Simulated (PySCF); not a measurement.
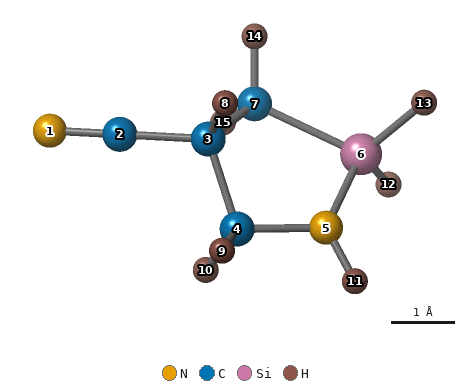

Fig. 1: The structure as given in the input (ball-and-stick view, seen at a tilt; atoms are numbered from 1 in the order of the input). Bond lengths as drawn: C–C 1.44 to 1.54 Å, C–H 1.09 to 1.10 Å, C–N 1.14 to 1.45 Å, C–Si 1.90 Å, H–N 1.01 Å, H–Si 1.46 to 1.47 Å and N–Si 1.72 Å.

C₄H₈N₂Si: NMR shielding calculation

- system: C₄H₈N₂Si
- method: GIAO PW91/ANO-RCC-VDZP NMR shielding, non-relativistic, IEF-PCM cyclohexane (PySCF 2.14.0)

The geometry comes from this level: GFN2-xTB. It belongs to a series of runs on one base structure; here: solvent cyclohexane; PW91/ANO-RCC-VDZP. Figures and captions count atoms from 1; the log counts them from 0 in places.

The input:
```
{"job": {"kind": "nmr", "xc": "PW91", "basis": "ANO-RCC-VDZP", "solvent": "cyclohexane", "pop": true}, "charge": 0, "multiplicity": 1}
N     -2.647663     1.926845    -0.860347
C     -1.819427     1.337341    -0.335575
C     -0.751066     0.601291     0.286399
C     -0.892585    -0.909605     0.047467
N      0.391945    -1.480094     0.390039
Si     1.739510    -0.452781     0.112141
C      0.614677     1.037056    -0.262586
H     -0.778324     0.784929     1.366105
H     -1.678903    -1.331978     0.681981
H     -1.164076    -1.099044    -1.001649
H      0.413442    -2.485345     0.400235
H      2.583761    -0.779481    -1.040677
H      2.517655    -0.323189     1.344772
H      0.926277     1.976546     0.187108
H      0.540363     1.205498    -1.337326
```

The first line tells a small driver script what to run in PySCF; the rest is the geometry in Å.

Run as:
```bash
OMP_NUM_THREADS=1 python <driver script> task.json out
```

Output:
```
coarse grid: 13056 points
cycle   1  E = -555.9608921539  dE =  7.933e-01  |g| = 6.824e-01  |ddm| = 5.465e+00
cycle   2  E = -555.6224103460  dE =  3.385e-01  |g| = 1.379e+00  |ddm| = 2.317e+00
cycle   3  E = -556.0493033395  dE = -4.269e-01  |g| = 3.241e-01  |ddm| = 1.674e+00
cycle   4  E = -556.0706199422  dE = -2.132e-02  |g| = 1.176e-01  |ddm| = 3.705e-01
cycle   5  E = -556.0737326362  dE = -3.113e-03  |g| = 2.928e-02  |ddm| = 1.422e-01
cycle   6  E = -556.0739144453  dE = -1.818e-04  |g| = 1.064e-02  |ddm| = 4.067e-02
cycle   7  E = -556.0739405814  dE = -2.614e-05  |g| = 2.647e-03  |ddm| = 1.297e-02
cycle   8  E = -556.0739424908  dE = -1.909e-06  |g| = 3.698e-04  |ddm| = 3.404e-03
final grid: 121720 points
cycle   9  E = -556.0699372441  dE = -3.982e-05  |g| = 9.138e-03  |ddm| = 5.300e-02
cycle  10  E = -556.0698981844  dE =  3.906e-05  |g| = 1.549e-02  |ddm| = 2.670e-02
cycle  11  E = -556.0699569764  dE = -5.879e-05  |g| = 2.318e-03  |ddm| = 1.854e-02
cycle  12  E = -556.0699580145  dE = -1.038e-06  |g| = 1.080e-03  |ddm| = 2.953e-03
cycle  13  E = -556.0699582523  dE = -2.378e-07  |g| = 2.776e-04  |ddm| = 1.040e-03
cycle  14  E = -556.0699582698  dE = -1.750e-08  |g| = 6.288e-05  |ddm| = 2.986e-04
cycle  15  E = -556.0699582706  dE = -8.496e-10  |g| = 1.561e-05  |ddm| = 7.647e-05
```

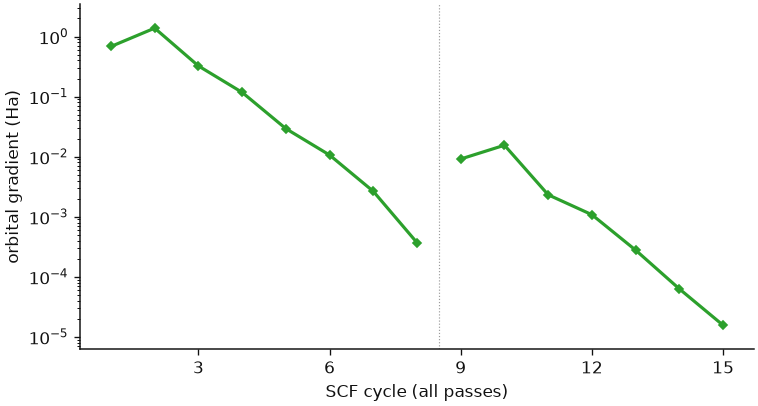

Fig. 2: Convergence of the self-consistent field: orbital gradient against the SCF cycle. The dotted line marks the change from a coarse to the final integration grid. The first 8 cycles use a coarse grid, the final grid takes over at cycle 9, and the field converges after 15 cycles in all.

```
converged SCF energy = -556.0699582706

GIAO shielding tensors (ppm)
atom      isotropic    diamagn.    paramagn.     s11        s22        s33       span
  0 N        4.331     339.280    -334.948   -142.631   -132.622    288.247    430.879
  1 C       68.989     258.148    -189.158    -45.982    -38.428    291.378    337.360
  2 C      157.803     247.198     -89.396    140.890    159.457    173.061     32.171
  3 C      130.108     240.132    -110.025    102.298    129.688    158.337     56.038
  4 N      232.666     306.314     -73.647    186.283    217.457    294.259    107.976
  5 Si     421.127     891.225    -470.098    375.197    410.580    477.604    102.408
  6 C      166.454     239.508     -73.054    144.524    162.627    192.213     47.689
  7 H       28.681      30.856      -2.175     25.076     26.190     34.777      9.702
  8 H       27.916      29.308      -1.393     23.090     27.542     33.116     10.026
  9 H       28.241      31.262      -3.021     23.183     27.602     33.938     10.755
 10 H       31.211      31.448      -0.238     21.655     28.560     43.417     21.761
 11 H       26.271      30.658      -4.387     22.937     23.819     32.058      9.121
 12 H       26.380      30.617      -4.238     22.584     23.869     32.687     10.104
 13 H       29.926      29.773       0.153     25.705     27.660     36.412     10.707
 14 H       30.253      31.237      -0.985     25.896     28.848     36.013     10.117
```

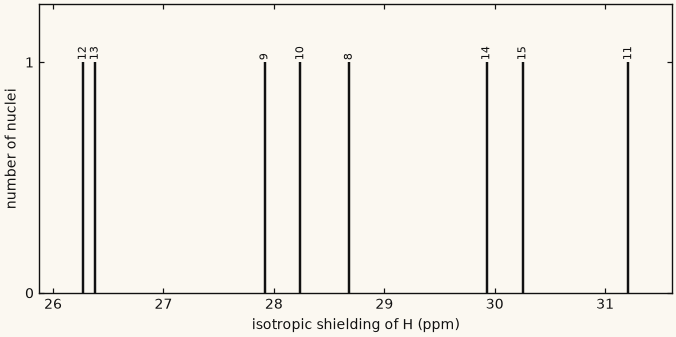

Fig. 3: Isotropic shieldings of the hydrogen nuclei in this fixed geometry, labelled by atom number; shielding grows to the right, so chemical shift grows to the left. The least shielded is H12 (26.3 ppm), the most shielded H11 (31.2 ppm).

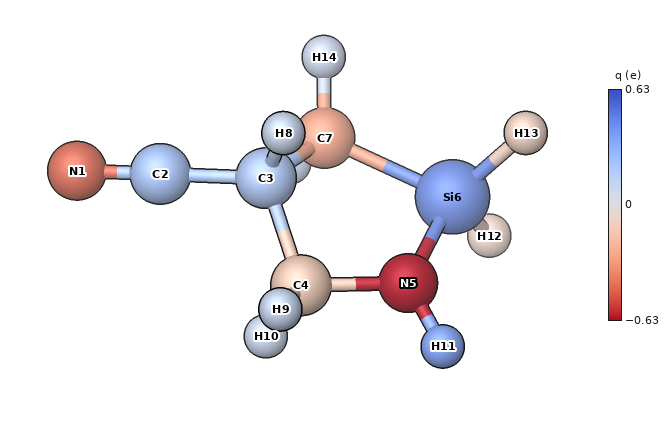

Fig. 4: ESP-fitted charges, as the colour of each atom (ball-and-stick view, seen at a tilt; atoms are numbered from 1 in the order of the input). By element: N −0.60 to −0.46, C −0.30 to +0.22, Si +0.45 and H −0.10 to +0.35 e.

Results in brief:

- outcome: converged
- total energy: −556.069958 hartree
- HOMO: −5.53 eV
- LUMO: −0.61 eV
- dipole moment: 4.22 D
- isotropic shielding, N: 4.3 to 232.7 ppm
- isotropic shielding, C: 69.0 to 166.5 ppm
- isotropic shielding, Si: 421.1 ppm
- isotropic shielding, H: 26.3 to 31.2 ppm
- hardware: 1 CPU thread, shared host
- wall time: 31 s
- peak memory: 0.79 GiB

Settings chosen away from the usual ones: solvent cyclohexane; PW91/ANO-RCC-VDZP.

Hardware: one thread of Arm Neoverse V2. The machine was shared with other jobs.
